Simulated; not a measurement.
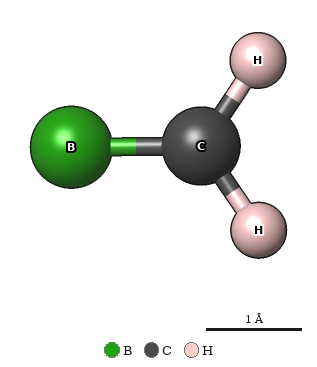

This is the input geometry for a relaxation of CH2B (multiplicity 2). A ball-and-stick model, seen face on.

Theory: UKS PBE0-D4/def2-TZVP.

Input
```yaml
crystal:
  periodic: [false, false, false]
  atoms:
    - {symbol: B, position_ang: [0.156140, -0.982910, 0.893030]}
    - {symbol: C, position_ang: [-0.002380, 0.028200, -0.030760]}
    - {symbol: H, position_ang: [0.552660, 0.955990, -0.011850]}
    - {symbol: H, position_ang: [-0.706420, -0.001280, -0.850420]}
basis:
  gaussian: {orbitals: def2-TZVP}
magnetization: {spin_polarized: true, initial_magnetization: 1}
hamiltonian: {xc: pbe0, dispersion: d4}
relax: {f_tol: 0.005, max_steps: 200}
```

### What does the optimiser find from here?

H4 moves most after the best rigid fit: 0.036 Å. Largest moves by element: H 0.036 Å, C 0.020 Å, B 0.017 Å. Some distances before and after: C2–H3 1.081 → 1.086 Å. Bond angles that change, for instance: H3–C2–H4 111.8° → 116.9°, B1–C2–H3 124.0° → 121.6°. Over 4 accepted moves (6 points after the start) the energy falls by 0.014 eV. The largest force component goes from 0.26 to 0.0025 eV/Å. The line search rejected the trial steps at points 1, 3 of the run, counted from 0. The run took roughly 10 core-seconds on a shared host.

Final geometry:

```xyz
4

B     0.1543   -0.9718    0.8806
C    -0.0072    0.0451   -0.0409
H     0.5770    0.9587    0.0128
H    -0.7241   -0.0320   -0.8526
```
